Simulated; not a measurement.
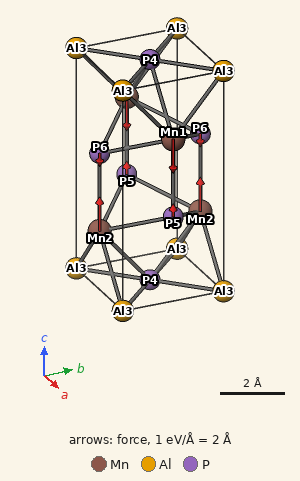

Starting geometry of solid Mn$_{2}$AlP$_{3}$ (a generated structure, set up in P-4m2) (coarse preliminary run) with the computed forces as red arrows. Style: ball-and-stick. Shown: the cell of the calculation, from a free direction.

Method: DFT PBE, scalar-relativistic, plane waves, PAW.

Input
```yaml
crystal:
  lattice:
    - [3.504117, 0.0, 0.0]
    - [0.0, 3.504117, 0.0]
    - [0.0, 0.0, 7.67973101]
  atoms:
    - { symbol: Mn, position: [0.0, 0.5, 0.73400003], spin: 4.0 }
    - { symbol: Mn, position: [0.5, 0.0, 0.26599997], spin: 4.0 }
    - { symbol: Al, position: [0.0, 0.0, 0.0] }
    - { symbol: P, position: [0.5, 0.5, 0.0] }
    - { symbol: P, position: [0.0, 0.5, 0.382] }
    - { symbol: P, position: [0.5, 0.0, 0.618] }
basis:
  ecutwfc: 420
kpoints:
  mp_grid: { grid: [6, 6, 2] }
hamiltonian:
  xc: pbe
scf:
  occupations: { method: gaussian, width: 0.1 }
  lower_state_search: "off"
output:
  forces: true
  stress: true
  eigenvalues: true
  populations: true
magnetization:
  spin_polarized: true
relax:
  adjacent_minimum: "off"
  f_tol: 0.04
  max_steps: 70
  cell: { stress_tol: 0.4 }
```

Launched with:
```bash
dft run input.yaml --threads 1 --pin off --max-ram 2560MiB --backend cpu --events-out ev --progress --plain --runs-dir out
```

Question: Is this structure relaxed? If not, where do the atoms go?

Answer: It isn't relaxed: the largest force vector, on Mn atoms, is 0.61 eV/Å. The final displacements follow the starting forces only in part (cosine between the two patterns 0.75). Over 6 accepted moves (7 points after the start) the energy falls by 147 meV per atom. Largest force component: 0.61 eV/Å at the start, 0.0055 eV/Å at the end. Pressure: −13.30 GPa at the start and −0.01 GPa at the end. The SCF was repeated once at an unchanged geometry on a basis and grid sized afresh for the cell, which shifted the energy by 0.4 meV per atom at most. The largest moves relative to the cell, 0.069 Å, are those of P5 and P6. P5 goes along +c. Largest moves by element: P 0.069 Å, Mn 0.036 Å. Al stays in place. The drawn cell changes as follows: a = b 3.504 → 3.339 Å (−4.7 %), c 7.680 → 7.064 Å (−8.0 %); the volume changes by −16.5 %. Some distances before and after: Mn1–P5 2.703 → 2.381 Å, Mn1–P4 2.691 → 2.540 Å, Mn1–Al3 2.691 → 2.540 Å, Mn1–P6 2.633 → 2.510 Å. The space group stays P-4m2 (No. 115). Cost: 110 s on 1 thread of Arm Neoverse V1, on a shared host, peak memory 0.38 GiB.

Limits of the set-up: the k-point mesh may be coarse for a cell with partly filled bands.
